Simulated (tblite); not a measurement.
Run report: C2HF3O, energy and gradient calculation

- system: C2HF3O, multiplicity 3
- method: IPEA1-xTB, U-SCC (tblite 0.8.0)

The geometry is that of the parent species in another charge or spin state. The geometry comes from this level: GFN2-xTB.

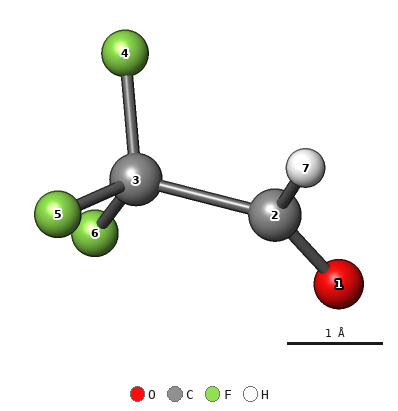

The input geometry (ball-and-stick view, seen at a tilt; atoms are numbered from 1 in the order of the input).

### Input file (calc.py)
```python
"""IPEA1-xTB energy and gradient"""
import json
import numpy as np
from tblite.interface import Calculator

symbols = ["O", "C", "C", "F", "F", "F", "H"]
numbers = np.array([8, 6, 6, 9, 9, 9, 1])
positions = np.array([
    [0.895790, -1.565670, 0.564450],
    [0.377540, -0.836470, -0.214100],
    [-0.236560, 0.535860, 0.167010],
    [-1.534910, 0.567200, -0.165100],
    [0.368210, 1.516030, -0.519140],
    [-0.137220, 0.818660, 1.460200],
    [0.267150, -1.035610, -1.293320],
]) / 0.52917721

xtb = Calculator("IPEA1-xTB", numbers, positions, charge=0, uhf=2)
xtb.set("accuracy", 0.1)
xtb.add("spin-polarization", 1.0)
result = xtb.singlepoint()

print(f"E(total): {result.get('energy') * 2625.4996:.8f} kJ/mol")
eps = np.atleast_2d(result.get("orbital-energies")) * 27.211386
occ = np.atleast_2d(result.get("orbital-occupations"))
filled = occ.sum(axis=0) if eps.shape[0] == 1 else occ[0]
homo = np.nonzero(filled > 0.5)[0].max()
print(f"HOMO {eps[0, homo]:.4f} eV")
if homo + 1 < eps.shape[1]:
    print(f"LUMO {eps[0, homo + 1]:.4f} eV, gap {eps[0, homo + 1] - eps[0, homo]:.4f} eV")
mu = result.get("dipole") * 2.541746
print(f"|mu|: {np.linalg.norm(mu):.4f} D, components " + " ".join(f"{c:.4f}" for c in mu))
q = result.get("charges")
g = result.get("gradient")
print("atom     charge      dE/dx        dE/dy        dE/dz   (Eh/bohr)")
for i, s in enumerate(symbols):
    print(f"{s:<2}{i + 1:<3} {q[i]:9.4f} {g[i, 0]:12.7f} {g[i, 1]:12.7f} {g[i, 2]:12.7f}")
print(f"gradient norm {np.linalg.norm(g):.6f} Eh/bohr")
out = {k: np.asarray(result.get(k)).tolist() for k in ("energy", "gradient", "charges", "dipole", "orbital-energies", "orbital-occupations")}
out.update(symbols=symbols, positions=(positions * 0.529177210903).tolist())
json.dump(out, open("results.json", "w"))
```

Run as:
```bash
python calc.py
```

### Output
```
------------------------------------------------------------
  cycle        total energy    energy error   density error
------------------------------------------------------------
      1     -25.23773575553  -2.5363999E+01   3.6060202E-01
      2     -25.60029496147  -3.6255921E-01   3.6264070E-01
      3     -26.09111856366  -4.9082360E-01   2.1504372E-01
      4     -25.85621557084   2.3490299E-01   1.7870715E-01
      5     -26.05129994409  -1.9508437E-01   9.5091667E-02
      6     -26.10773076487  -5.6430821E-02   5.0507781E-02
      7     -26.11076343409  -3.0326692E-03   4.2164697E-02
      8     -26.10273352677   8.0299073E-03   6.0608957E-02
      9     -26.09136256709   1.1370960E-02   7.6763644E-02
     10     -26.10245915495  -1.1096588E-02   5.8894796E-02
     11     -26.10549913981  -3.0399849E-03   5.1809300E-02
     12     -26.10663194938  -1.1328096E-03   4.8254650E-02
     13     -26.11736705735  -1.0735108E-02   5.6323462E-03
     14     -26.11751762008  -1.5056273E-04   1.0224259E-03
     15     -26.11751899202  -1.3719386E-06   1.1481008E-03
     16     -26.11743428045   8.4711571E-05   4.5309506E-03
     17     -26.11747990207  -4.5621621E-05   3.1376431E-03
     18     -26.11750871155  -2.8809480E-05   1.7848509E-03
     19     -26.11751868388  -9.9723325E-06   9.3203843E-04
     20     -26.11752186809  -3.1842099E-06   3.5341048E-04
     21     -26.11752239332  -5.2522876E-07   4.1279380E-05
     22     -26.11752240014  -6.8178387E-09   9.9818673E-06
     23     -26.11752240052  -3.8176395E-10   2.6676995E-06
     24     -26.11752240053  -8.9954710E-12   2.3603028E-06
     25     -26.11752240055  -2.4439117E-11   1.1094367E-08
------------------------------------------------------------

 total:                                   0.032 sec
E(total): -68571.54461564 kJ/mol
HOMO -7.6342 eV
LUMO -7.5028 eV, gap 0.1314 eV
|mu|: 2.2988 D, components -0.1551 -0.5470 -2.2274
atom     charge      dE/dx        dE/dy        dE/dz   (Eh/bohr)
O 1     -0.1937   -0.0669960    0.0935490   -0.1008303
C 2      0.0590    0.0697877   -0.1004420    0.0943185
C 3      0.3563    0.0016324   -0.0025047    0.0011947
F 4     -0.1269    0.0018505    0.0024542    0.0018459
F 5     -0.1267   -0.0025439    0.0000559    0.0026774
F 6     -0.1147   -0.0048519    0.0126438    0.0083410
H 7      0.1467    0.0011213   -0.0057563   -0.0075473
gradient norm 0.218272 Eh/bohr
```

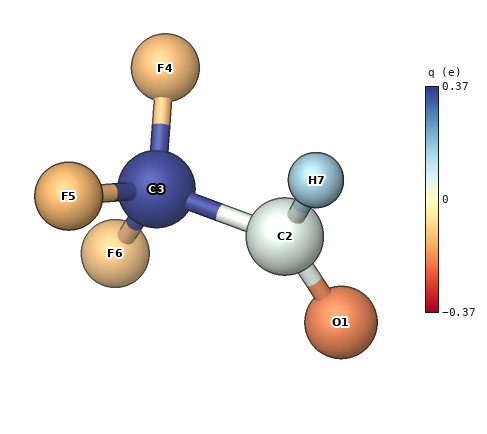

Mulliken charges, as the colour of each atom (ball-and-stick view, seen at a tilt; atoms are numbered from 1 in the order of the input). By element: O −0.19, C +0.06 to +0.36, F −0.13 to −0.11 and H +0.15 e.

### Summary

- outcome: converged
- total energy: −26.117522 hartree
- basis functions: 32
- largest force: 7.942 eV/Å
- dipole moment: 2.30 D
- hardware: 1 thread of Intel Xeon @ 2.50GHz (Skylake/Cascade Lake), 189 GiB of memory available, shared host
- wall time: 0.63 s
- peak memory: 0.067 GiB
